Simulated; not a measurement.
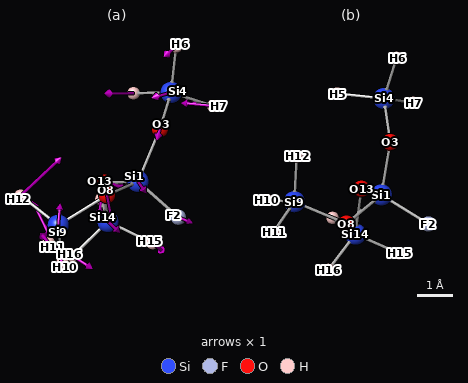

The structure of Si4H9O3F before (left) and after (right) a relaxation, at one scale. The purple arrows give the displacements, at their true length.

Style: ball-and-stick. Shown from a free direction.

The run prepares the start of a later molecular dynamics calculation, from a guessed geometry.

Computed with RKS PBE0-D4/STO-3G.

Input
```yaml
crystal:
  periodic: [false, false, false]
  atoms:
    - { symbol: Si, position_ang: [0.0, 0.0, 0.0] }
    - { symbol: F, position_ang: [0.0, 0.0, 1.59] }
    - { symbol: O, position_ang: [1.5842, 0.0, -0.5594] }
    - { symbol: Si, position_ang: [2.4906, -1.3762, -0.8866] }
    - { symbol: H, position_ang: [1.6598, -2.3521, -1.5857] }
    - { symbol: H, position_ang: [3.6318, -1.0202, -1.7249] }
    - { symbol: H, position_ang: [2.9691, -1.9538, 0.366] }
    - { symbol: O, position_ang: [-0.7913, 1.3709, -0.5594] }
    - { symbol: Si, position_ang: [-2.4002, 1.4263, -1.0396] }
    - { symbol: H, position_ang: [-3.2124, 0.6421, -0.1138] }
    - { symbol: H, position_ang: [-2.862, 2.8114, -1.0378] }
    - { symbol: H, position_ang: [-2.5267, 0.8736, -2.385] }
    - { symbol: O, position_ang: [-0.7913, -1.3709, -0.5594] }
    - { symbol: Si, position_ang: [-1.673, -2.4329, 0.3983] }
    - { symbol: H, position_ang: [-1.2634, -2.287, 1.792] }
    - { symbol: H, position_ang: [-3.0964, -2.1323, 0.2761] }
    - { symbol: H, position_ang: [-1.4264, -3.8036, -0.0398] }
basis:
  gaussian: { orbitals: STO-3G }
hamiltonian:
  xc: pbe0
  dispersion: d4
relax:
  f_tol: 0.02
  max_steps: 40
```

Command:
```bash
dft run input.yaml --threads 1 --pin off --max-ram 2048MiB --backend cpu --events-out ev --progress --plain --runs-dir out
```

Q: What changed between the two?

A: The relaxation stopped without meeting its thresholds, so the last structure isn't shown to be converged. It used up its limit of 40 steps. The atom that moves furthest after the best rigid fit is H10 (2.09 Å). Largest moves by element: H 2.09 Å, O 0.99 Å, Si 0.73 Å, F 0.51 Å. Near-neighbour distances that change, for instance: Si1–F2 1.590 → 1.623 Å, O3–Si4 1.680 → 1.695 Å, Si14–H17 1.460 → 1.445 Å, O13–Si14 1.680 → 1.693 Å. Bond angles that change, for instance: Si1–O3–Si4 125.0° → 118.0°, Si1–O8–Si9 125.0° → 119.1°, F2–Si1–O8 109.5° → 104.7°. Among other motions, groups turn about Si1–O8 by about 85°, O13–Si14 by about 45°, Si1–O13 by about 40°. The energy falls by 0.306 eV in 36 accepted moves (39 points after the start). The largest force component goes from 2.1 to 0.068 eV/Å. The line search rejected the trial steps at points 33, 34, 37 of the run, counted from 0. The forces were under the threshold at step 35 (counted from 0), but the run went on from there. Cost: 4.8 min on 1 thread of Intel(R) Xeon(R) Platinum 8259CL CPU @ 2.50GHz (Skylake/Cascade Lake), on a shared host, peak memory 0.22 GiB.

Limits of the set-up: STO-3G is a minimal basis, so the numbers are rough.
